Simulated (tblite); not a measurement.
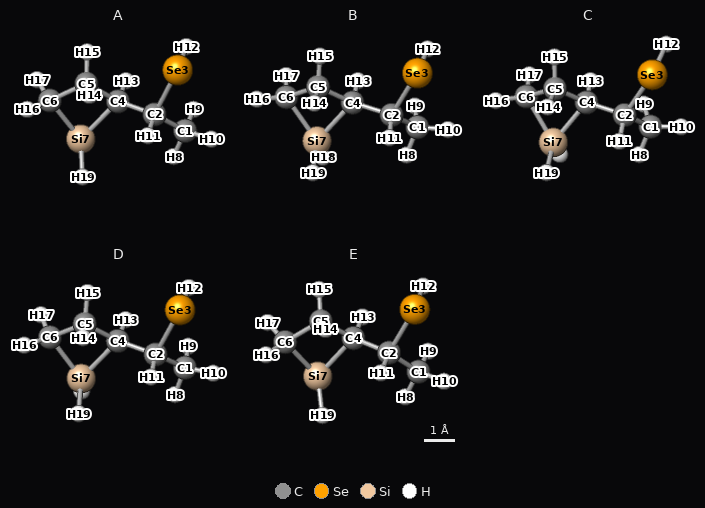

5 geometries from one relaxation of C₅H₁₂SeSi, in shuffled order. Style: ball-and-stick. Shown at a tilt.

All numbers below come from GFN2-xTB geometry optimisation, gas phase in tblite 0.8.0. 

> Order the frames from highest to lowest energy.

C, B, D, A, E. They are steps 0, 13, 22, 43, 99, at +130.6 kJ/mol, +26.0 kJ/mol, +10.8 kJ/mol, +1.60 kJ/mol relative to the last. The largest move after the best rigid fit is that of H17, 1.11 Å. By element the largest moves are H 1.11 Å, C 0.45 Å, Si 0.41 Å, Se 0.18 Å. Some distances before and after: C2–Se3 1.942 → 2.016 Å, C4–Si7 1.853 → 1.926 Å, Se3–H12 1.512 → 1.447 Å, C6–Si7 1.851 → 1.908 Å. Bond angles that change, for instance: C2–Se3–H12 108.6° → 94.5°, C4–C5–C6 86.4° → 100.1°, Se3–C2–H11 111.4° → 102.0°. Among other motions, torsion angles change about C4–Si7 by about 30°, C4–C5 by about 30°, C5–C6 by about 30°. The energy falls by 130.6 kJ/mol in 99 geometry steps.

The GFN2-xTB geometry optimisation behind this (19 atoms in its input) took 1.3 s on one thread of Arm Neoverse N1, with a peak memory of 0.18 GiB. The host was shared with other jobs.
